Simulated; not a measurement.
The system is Li4BeSb2 (built on the sites of a database entry of K4BeP2), space group R-3m.

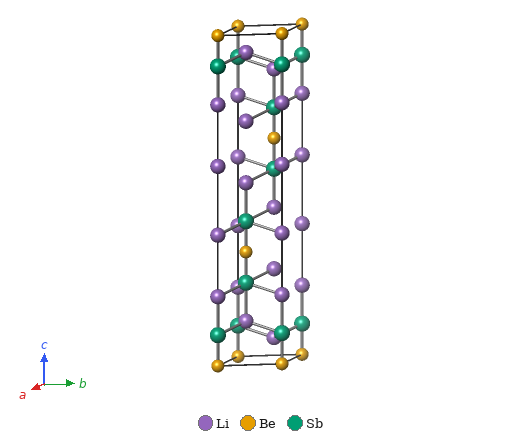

The structure (lithium purple, beryllium orange, antimony teal). Bonds to atoms that aren't drawn are left out. Some periodic images of atoms are drawn too.

Symmetry: R-3m, No. 166, trigonal system. The conventional cell has a = 4.739 Å, b = 4.739 Å, c = 24.152 Å, α = 90.00°, β = 90.00°, γ = 120.00°. Nearest to Li lie 3 Sb at 2.83 Å and 3 Li at 3.11 Å and 3 Be at 3.12 Å. Nearest to Li lie 4 Sb at 2.81 to 2.84 Å and 3 Li at 3.11 Å. Nearest to Be lie 2 Sb at 2.25 Å. Nearest to Sb lie 1 Be at 2.25 Å and 7 Li at 2.81 to 2.84 Å. Farther neighbours are not listed.

```xyz
7
Lattice="2.3694 1.3679 8.0507 -2.3694 1.3679 8.0507 0.0000 -2.7359 8.0507" Properties=species:S:1:pos:R:3 pbc="T T T"
Li    0.0000    0.0000    9.5605
Li    0.0000    0.0000   14.5917
Li    0.0000    0.0000    5.0580
Li    0.0000    0.0000   19.0942
Be    0.0000    0.0000    0.0000
Sb    0.0000    0.0000    2.2490
Sb    0.0000    0.0000   21.9031
```

Level of theory: DFT PBEsol, scalar-relativistic, plane waves, PAW. Run with cutoff 420 eV, 10×10×10 k-mesh, fixed occupations. Spin-orbit coupling is left out, which can matter for the heavy elements here. The starting cell was built on a prototype and not taken from a measurement, so the phase need not exist.

Give the high-frequency dielectric tensor at this level of theory.

With one main axis (trigonal system), two principal values must be equal and the third, along that axis, is free. The principal values of the high-frequency dielectric tensor are 6.23, 6.23 and 9.14.

High-frequency dielectric tensor:

```
6.23 0.00 0.00
0.00 6.23 0.00
0.00 0.00 9.14
```

The run (DFPT phonons, PBEsol, Li4BeSb2, 7 atoms, k-mesh 10×10×10, cutoff 420 eV) took 5.4 min on 8 threads of Arm Neoverse V2, shared host.

[Logs are printed without paths, hosts, clocks, repeated set-up lines and the standing remarks that a program may print on its own settings, such as how far it seeks lower states.]

[Hosts, paths, dates, database ids (printed as entryN), source tags and the programs' standing remarks are cut or masked in the printed files.]
